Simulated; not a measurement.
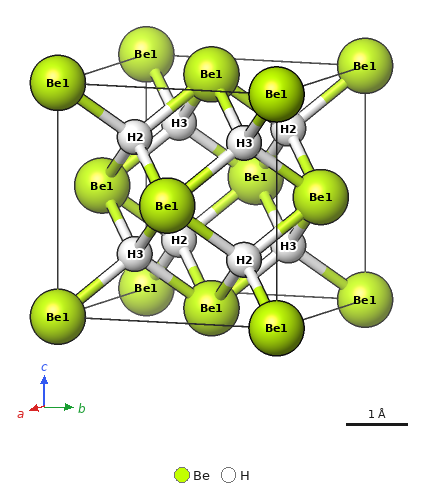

The structure as given in the input (ball-and-stick view of the cell 4 times as large as that of the calculation, set on its symmetry axes, seen slightly off an axis; atoms are numbered from 1 in the order of the input). An atom can appear more than once, as a periodic image. Near neighbours in the periodic cell (some may lie outside the picture): Be has 8 H at 1.69 Å; H has 4 Be at 1.69 Å.

## Single-point calculation of BeH₂

The run: single-point calculation of BeH₂ (Fm-3m, 3 atoms in the cell). Method and program: DFT LDA, scalar-relativistic, plane waves, PAW, no spin polarisation.

It belongs to a series of runs on one base structure; here: volume × 1.000 of the coarse rest volume. Figures and captions count atoms from 1; the log counts them from 0 in places.

## The input
```yaml
crystal:
  lattice:
    - [0.0, 1.9555, 1.9555]
    - [1.9555, 0.0, 1.9555]
    - [1.9555, 1.9555, 0.0]
  atoms:
    - { symbol: Be, position: [0.0, 0.0, 0.0] }
    - { symbol: H, position: [0.25, 0.25, 0.25] }
    - { symbol: H, position: [0.75, 0.75, 0.75] }
basis:
  ecutwfc: 420
kpoints:
  mp_grid: { grid: [18, 18, 18] }
hamiltonian:
  xc: lda
scf:
  occupations: { method: fermi_dirac, width: 0.15 }
output:
  forces: true
  stress: true
  eigenvalues: true
```

Hardware: 1 thread of Arm Neoverse N1, 54 GiB of memory available, shared host.

Launched with:
```bash
dft run input.yaml --threads 1 --pin off --max-ram 1228MiB --backend cpu --events-out ev --progress --plain --runs-dir out
```

## Output
```
Engine: dft, aarch64-unknown-linux-gnu
Pseudopotentials: kind: paw
Pseudopotential: Be, paw, valence charge 2, recommended cutoff 420 eV (normal), Be.paw
Pseudopotential: H, paw, valence charge 1, recommended cutoff 420 eV (normal), H.paw
Functional definition: SPW92
  exchange = slater_x
  correlation = pw_c
Crystal: 3 atoms, lattice volume = 14.956 Å³
Basis set: ecut = 420 eV, 283 PW (Γ)
Bands: 6, of which v1, the nominal top of the filled ones, is band 2 counted from 1 (1 counted from 0)
Symmetry: 48 space group operations
Space group: Fm-3m (ITA 225), of the structure as read, at distance tolerance 2.5e-5 Å
k-points: 195 of 5832
Non-local potential: Be, projectors of the file, l = 0: 2, l = 1: 2, l = 2: 1
Non-local potential: H, projectors of the file, l = 0: 2, l = 1: 1
PAW form: soft (Blöchl's): semilocal exchange-correlation on the pseudo side does not see the compensation charge
PAW frozen core: Be, regenerated for the run's functional, and the local potential with it (the file was generated under x = pbe(κ = 0.804, μ = 0.2195149727645171), c = pbe(β = 0.06672455060314922))
PAW one-centre angular grid: Be, 110 points (default); XC on 64 Gauss nodes
PAW one-centre angular grid: H, 110 points (default); XC on 64 Gauss nodes
Initial density: superposition of atomic densities (neutral atoms: chi_scale 0, normalization atom), corrected by the library's trained network
Initial wavefunctions: pseudopotential atomic-orbital guess
Functional: x = slater, c = lda
SCF iter   1: F=—  HF=-118.335210 eV  |F-HF|=—  |Δ(HF+E_count)|=         —  Δρ=1.04e-2  dr2=1.03e-2  ethr=1.77e-3  ⟨swp⟩=5.1  Hψ=10231  notcnv=0
preconditioner: auto → none  [metal: Δε(μ)=0.032 eV  Ē_g=14.113 eV  σ=0.150 eV  W_gap=0.05  n_scr=0 (ndim 8)  ℏωp=19.2 eV  f_vac=0.000  D(μ)=0.34/eV (n_scr^D=0)]
SCF iter   2: F=—  HF=-118.332545 eV  |F-HF|=—  |Δ(HF+E_count)|=   2.67e-3  Δρ=3.75e-3  dr2=1.38e-3  ethr=2.58e-4  ⟨swp⟩=1.0  Hψ=2730  notcnv=0
SCF iter   3: F=—  HF=-118.332231 eV  |F-HF|=—  |Δ(HF+E_count)|=   3.13e-4  Δρ=2.30e-4  dr2=6.82e-6  ethr=3.46e-5  ⟨swp⟩=1.2  Hψ=1209  notcnv=0
SCF iter   4: F=—  HF=-118.332230 eV  |F-HF|=—  |Δ(HF+E_count)|=   7.94e-7  Δρ=2.28e-5  dr2=5.19e-8  ethr=1.70e-7  ⟨swp⟩=1.9  Hψ=1470  notcnv=0
iter 5 did not close the SCF: its close was put off for the readings that it lacked (scf_convergence_deferred on its scf_iter line)
SCF iter   5: F=-118.332230 eV  HF=-118.332230 eV  |F-HF|=3.81e-11  |Δ(HF+E_count)|=   4.07e-9  Δρ=1.51e-6  dr2=1.57e-10  ethr=1.30e-9  ⟨swp⟩=2.0  Hψ=1453  notcnv=0
SCF iter   6: F=-118.332230 eV  HF=-118.332230 eV  |F-HF|=5.68e-14  |Δ(HF+E_count)|=  4.20e-11  Δρ=6.30e-8  dr2=2.98e-13  ethr=3.92e-12  ⟨swp⟩=1.1  Hψ=3180  notcnv=0
SCF 1 converged in 6 iterations: F = -118.332230 eV  dr2 = 2.98e-13
  greatest PAW one-centre occupation: 0.340 electrons in one spin orbital (limit 2), on the H atom at site 2 (counted from 0), in its partial waves of l = 0
```

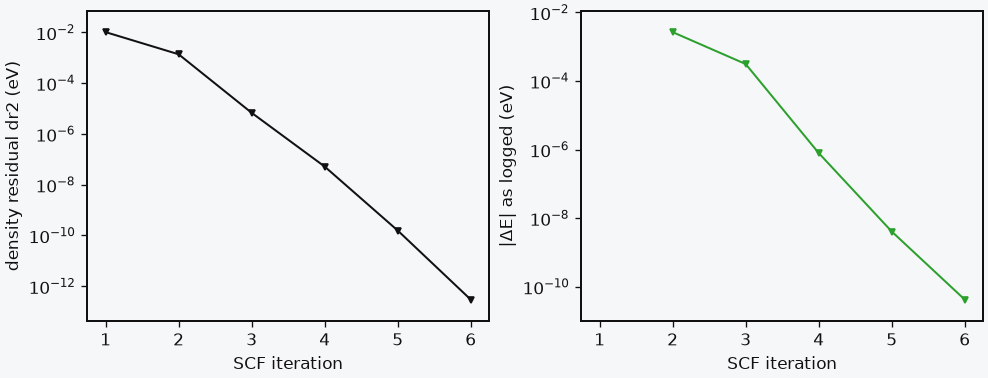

Convergence of the self-consistent field: density residual dr2 and size of the energy change against the SCF iteration. The residual falls at every step.

```
SCF converged after 6 iterations
Free energy (F): -118.332230 eV
Harris-Foulkes:  -118.332230 eV  (|F-HF|=5.68e-14)
Internal energy: -118.307402 eV  (E = F + TS)
E sigma→0 (E₀):  -118.319816 eV
Entropy (-TS):   -0.024828 eV (-8.276 meV/atom)
Fermi energy:    6.376105 eV
--- Per-component energies (eV) ---
  E_band       = -1.925469
  E_kinetic    = 48.189768
  E_local      = -17.052110  (includes V_loc(G=0)·N_el)
  E_nonlocal   = 6.938664
  E_hartree    = 3.468167
  E_xc         = -37.643747
  E_vxc        = -44.453381  (∫ρ·V_xc dr)
  E_paw        = -55.771515  (= ΣΔE_a)
  E_vpaw       = -2.482491  (= ΣTr[D̂ρ^β])
  E_aug_tail   = -0.002250  (compensation charges beyond the density's cutoff)
  E_ewald      = -66.464666
  E_core_change = 0.030287  (= ΣΔE_core)
  E_smearing   = -0.024828  (= −TS)
  E_closure    = 0.000000  (closes the sum)
  Σ components = -118.332230   (vs F -118.332230, Δ=0.00e0)
--- Forces (eV/Å), atoms counted from 1 ---
  atom   1  Be    -0.00000000     0.00000000    -0.00000000
  atom   2  H     -0.00000000     0.00000000    -0.00000000
  atom   3  H     -0.00000000    -0.00000000    -0.00000000
  max |Σ_I F_I| component: 4.34e-19 eV/Å
--- Stress (GPa, compression-positive) ---
       -0.354703      -0.000000       0.000000
        0.000000      -0.354703      -0.000000
        0.000000      -0.000000      -0.354703
  P = ⅓ Tr σ = -0.3547 GPa (-3.547 kbar)
--- Band table (eV; the first three rows and the last of 195) ---
  k-point 0: bands = ["-7.8452", "10.6497", "15.7108", "15.7108", "15.7108", "21.5281"]
  k-point 1: bands = ["-7.7712", "10.3972", "15.2303", "15.5830", "15.5830", "21.7452"]
  k-point 2: bands = ["-7.5494", "9.5542", "14.5436", "15.2624", "15.2624", "22.2813"]
  k-point 194: bands = ["-0.4314", "0.5743", "6.0236", "7.6545", "17.1696", "19.8084"]
```

## Results in brief

| quantity | value |
| --- | --- |
| outcome | converged |
| space group (tolerance 0.01 Å) | Fm-3m (225) |
| electrons treated | 4 |
| free energy | −118.3322 eV |
| Fermi energy | 6.376 eV |
| gap on the k-point mesh | none (metallic) |
| pressure | −0.35 GPa |
| largest force (length of the vector) | under 0.001 eV/Å |
| wall time | 2.3 s |
| peak memory | 0.27 GiB |
